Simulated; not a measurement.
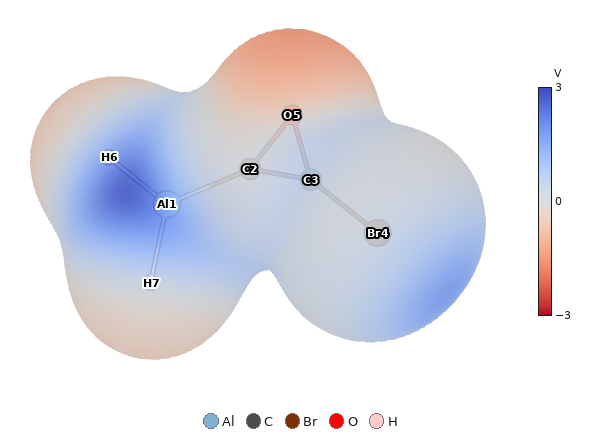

Figure 1: C2H2AlBrO (SMILES [AlH2][C]1=C(Br)O1). The molecular electrostatic potential painted on the density surface at 0.001 e/bohr³, seen at a tilt; the colour scale runs from red (negative) to blue (positive).

The fields and orbitals are those of the mean-field reference, not of the correlated method.

All numbers below come from CCSD, Gaussian basis.

The calculation's input:

```
crystal:
  periodic: [false, false, false]
  atoms:
    - { symbol: Al, position_ang: [-0.8246, 1.2226, 0.3003] }
    - { symbol: C, position_ang: [0.5313, -0.0695, -0.0133] }
    - { symbol: C, position_ang: [0.8644, -1.3366, -0.3226] }
    - { symbol: Br, position_ang: [0.485, -3.1196, -0.7395] }
    - { symbol: O, position_ang: [1.8688, -0.4013, -0.0945] }
    - { symbol: H, position_ang: [-0.4819, 2.7895, 0.6459] }
    - { symbol: H, position_ang: [-2.3819, 0.8469, 0.1779] }
basis:
  gaussian:
    orbitals: "6-31G*"
correlation:
  method: ccsd
output:
  orbitals: {}
```

Command:

```sh
python c2h2albro_energy.py
```

> Describe the electrostatic potential map.

The most negative region (about −1.4 V) lies over O5, the most positive (about +2.6 V) over Al1. Br4 shows a σ-hole: about +1.7 V at the tip opposite its bond, against about +0.1 V on its flanks. O5 is a likely acceptor of a hydrogen bond.

Run time: the run behind this (7 atoms in its input) took 14 s on one thread of Arm Neoverse V1. The host was shared, and the program was a development build.
